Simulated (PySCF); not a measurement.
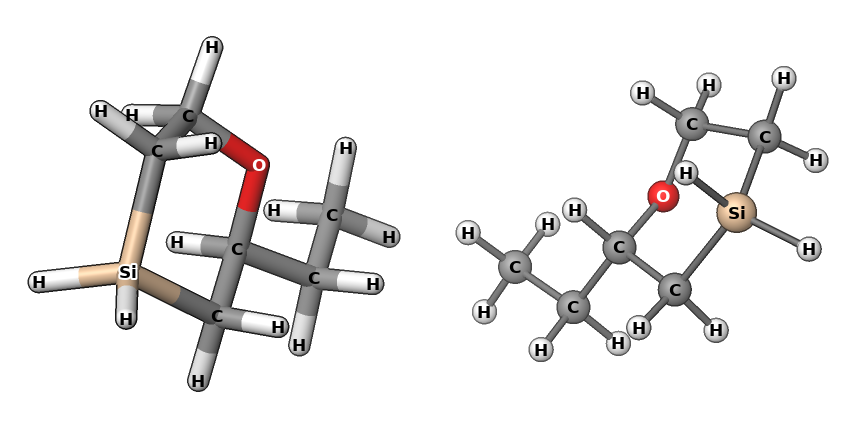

Two views of one molecule.

The geometry was computed by an optimisation with PBE0-D3(BJ)/def2-SVP. No frequency run is at hand to confirm it as a minimum.

What is the molecular formula?

C6H14OSi, 22 atoms: 6 carbon, 14 hydrogen, 1 oxygen and 1 silicon.

How many bonds of each kind are drawn?

12 C–H, 4 C–C, 2 C–Si, 2 C–O, 2 Si–H.

What is its SMILES?

CC[C@H]1C[SiH2]CCO1

The parts below concern this one geometry. Atoms keep their numbers from picture to picture.

## Geometry

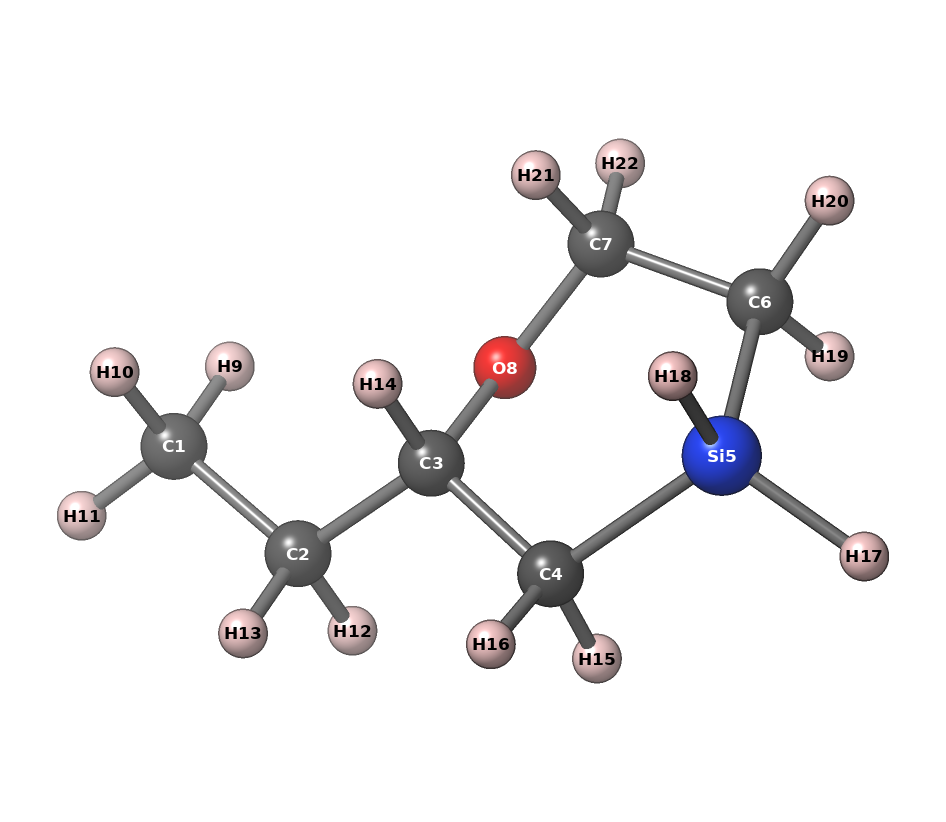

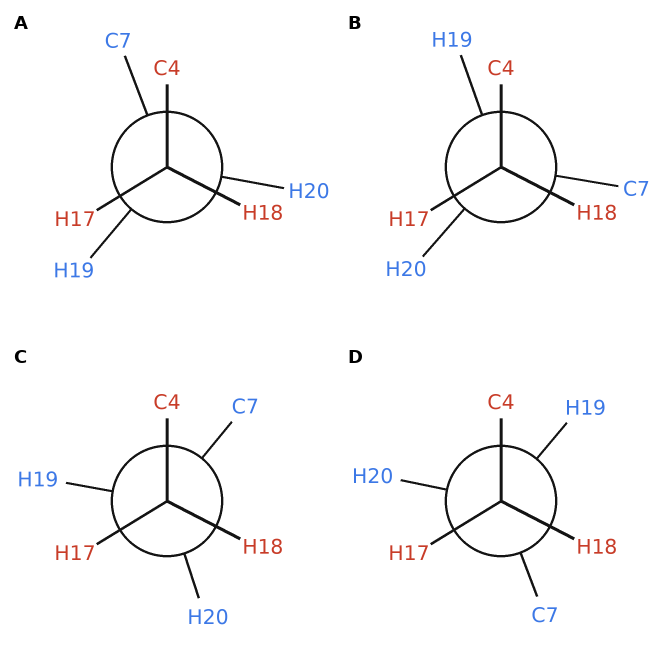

Atoms fade into the background with distance from the viewer. Bonds that would overlap in a projection are set slightly apart. No frequency run is at hand to confirm it as a minimum.

Which Newman projection shows the view along Si5–C6, with Si5 in front?

C. The torsion angle C4–Si5–C6–C7 is 39°, synclinal (gauche).

## Excitation

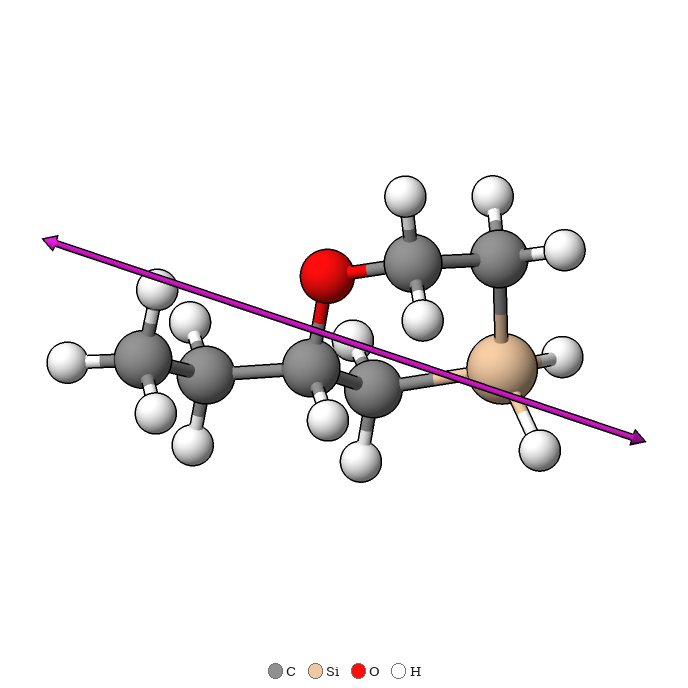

The double arrow shows the direction of the transition dipole to excited singlet state 7 (its length means nothing). No frequency run is at hand to confirm it as a minimum. Method: TDDFT PBE0/def2-SVPD, vertical, gas phase, core orbitals frozen in the response (PySCF 2.14.0).

Give its energy, strength and character.

7.82 eV (159 nm), oscillator strength 0.026, mainly HOMO−1 → LUMO+1 (weight 0.86); transition dipole 0.93 D.

## Quadrupole coupling

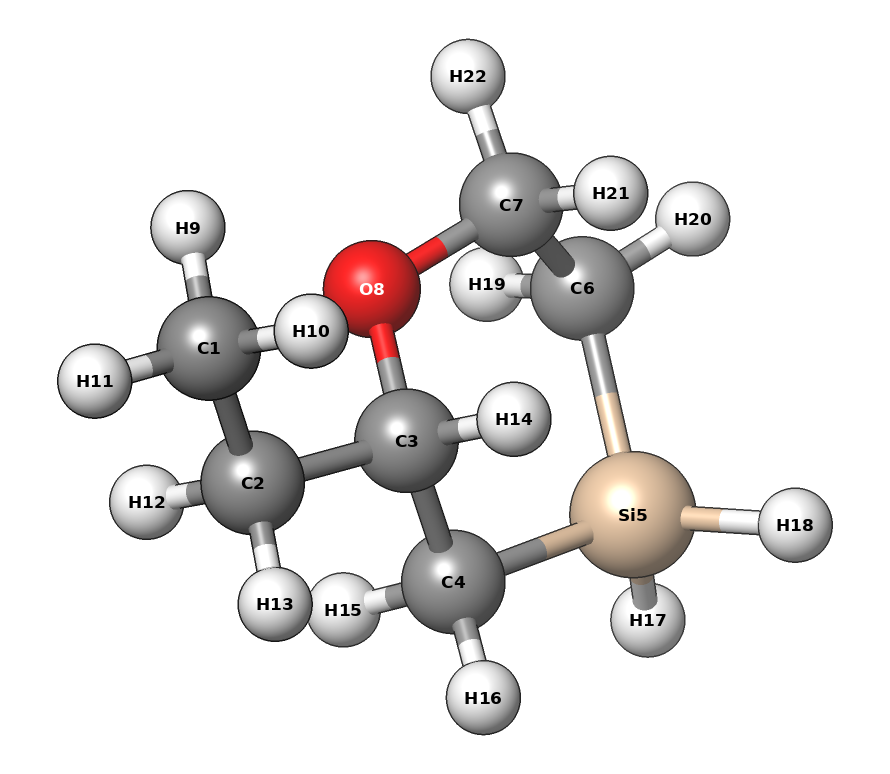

No frequency run is at hand to confirm it as a minimum. Electric field gradients from the ground-state density, PBE0/pcSseg-1 (PySCF 2.14.0), non-relativistic apart from any core potentials.

Give the largest field-gradient component, the quadrupole coupling constant and the asymmetry for 17O at O8 (Q = −25.6 mb), 2H at H9 (Q = 2.86 mb), 2H at H10 (Q = 2.86 mb), 2H at H11 (Q = 2.86 mb), 2H at H12 (Q = 2.86 mb).

```tsv
atom	V_zz (a.u.)	e²qQ/h (MHz)	η
O8	1.971	−11.86	0.95
H9	0.292	0.196	0.02
H10	0.290	0.195	0.03
H11	0.294	0.198	0.02
H12	0.283	0.190	0.04
```

## Polarisability

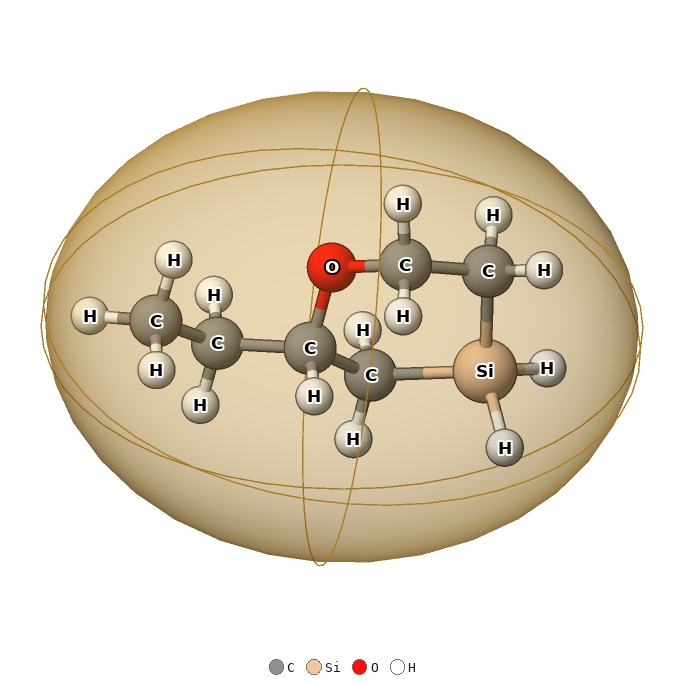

The ellipsoid shows the static dipole polarisability: its half-axes are proportional to the principal values. No frequency run is at hand to confirm it as a minimum. Method: PBE0/def2-SVPD (PySCF 2.14.0).

How large and how anisotropic is the polarisability?

Principal values 87.8, 101.1, 117.4 bohr³; mean 102.1 bohr³ (15.13 Å³); anisotropy 25.7 bohr³, so the longest axis is 1.34 times the shortest.

Wall times with 22 atoms in the input: PBE0/pcSseg-1 NMR shielding, 66 s; PBE0-D3(BJ)/def2-SVP geometry optimisation, 4.2 min; TDDFT PBE0/def2-SVPD, 12 min. They ran on one thread of Arm Neoverse N1. Each time covers all that its run computed. The hosts were shared with other jobs.
